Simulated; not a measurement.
```sh
dft run in.yaml --threads 4 --pin off --events-out ev --progress --plain --max-ram 66560MiB --backend cpu
```

```yaml
crystal:
  periodic: [false, false, false]
  atoms:
    - {symbol: H, position_ang: [0.719473, 0.790935, -0.743225]}
    - {symbol: C, position_ang: [0.418640, -0.260228, -0.742389]}
    - {symbol: Zn, position_ang: [-0.717842, -0.662131, 0.780824]}
    - {symbol: C, position_ang: [-1.854281, -1.063495, 2.304212]}
    - {symbol: H, position_ang: [1.327918, -0.867204, -0.727051]}
    - {symbol: H, position_ang: [-0.099373, -0.459491, -1.684409]}
    - {symbol: H, position_ang: [-1.701184, -2.088972, 2.651170]}
    - {symbol: H, position_ang: [-2.911316, -0.952628, 2.047651]}
    - {symbol: H, position_ang: [-1.642378, -0.393093, 3.141543]}
basis:
  gaussian: {orbitals: def2-TZVPP}
hamiltonian: {xc: {name: CAM-B3LYP}, dispersion: d4}
```

What structure does this define?

It has 9 atoms: 2 carbon, 6 hydrogen and 1 zinc (C2H6Zn). This geometry has D3 symmetry. Coordination: 2 C tetrahedral; 1 Zn linear.

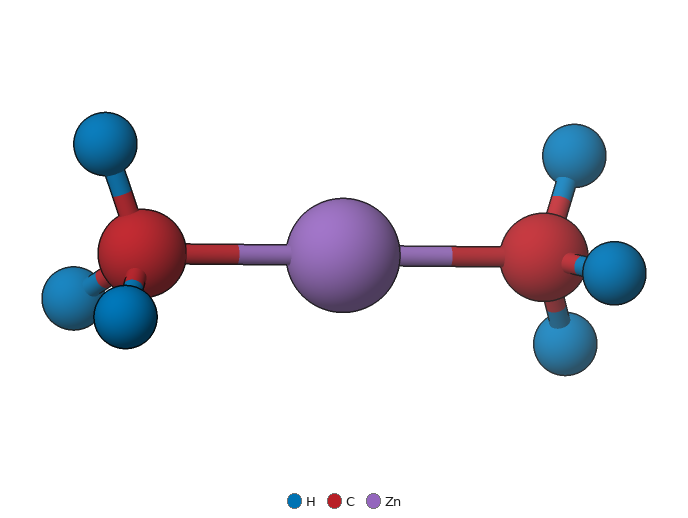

Cost: the CAM-B3LYP-D4/def2-TZVPP run behind this (9 atoms in its input) took 2.7 s (wall time) on 4 threads of AMD EPYC 7R13. The host was shared, so the time is rough. The program was a development build.
